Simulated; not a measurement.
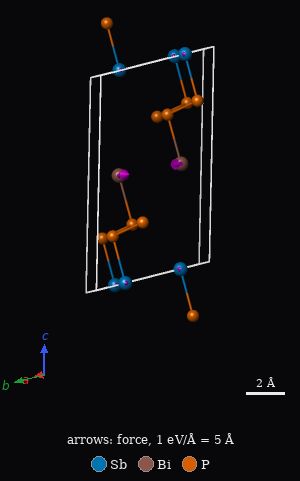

Starting geometry of a crystal of BiSbP2 (a generated structure, set up in P-1) (coarse preliminary run) with the computed forces as purple arrows. The picture is a ball-and-stick view of the cell of the calculation, seen from a free direction.

Computed with DFT PBE, scalar-relativistic, plane waves, PAW. Set-up: plane-wave cutoff 420 eV; k-point mesh 6 × 4 × 2; occupations gaussian; smearing width 0.1 eV; no spin polarisation; cell and atoms relaxed; force threshold 0.04 eV/Å; at most 70 steps.

Q: Is this structure relaxed? If not, where do the atoms go?

A: It isn't relaxed: the largest force vector, on Bi atoms, is 0.21 eV/Å. The final displacements follow the starting forces only in part (cosine between the two patterns 0.77). The largest moves relative to the cell, 0.30 Å, are those of Bi atoms. By element the largest moves are Bi 0.30 Å, P 0.17 Å, Sb 0.13 Å. The drawn cell changes as follows: a 3.214 → 3.219 Å (+0.1 %), b 6.444 → 6.575 Å (+2.0 %), c 11.635 → 11.599 Å (−0.3 %), α 104.0° → 104.5°, β 97.0° → 92.9°, γ 92.6° → 90.6°; the volume changes by +2.5 %. Near-neighbour distances that change, for instance: Bi–P 2.743 → 2.722 Å, P–P 2.211 → 2.217 Å, P–Sb 2.607 → 2.603 Å. The space group stays P-1 (No. 2). Over 5 accepted moves (8 points after the start) the energy falls by 10.0 meV per atom. The largest force component goes from 0.2 to 0.02 eV/Å. The pressure goes from 0.05 to 0.03 GPa. The line search rejected the trial steps at points 4, 6 of the run, counted from 0. The SCF was repeated once at an unchanged geometry on a basis and grid sized afresh for the cell, which shifted the energy by 0.2 meV per atom at most.

The PBE cell relaxation behind this (8 atoms in its input) took 88 s of wall time on one thread of Intel Xeon 6975P-C (Granite Rapids), with a peak memory of 0.68 GiB. The command was `dft run input.yaml --threads 1 --pin off --max-ram 2048MiB --backend cpu --events-out ev --progress --plain --runs-dir out`. The host was shared, so the time is rough. The program was a development build.
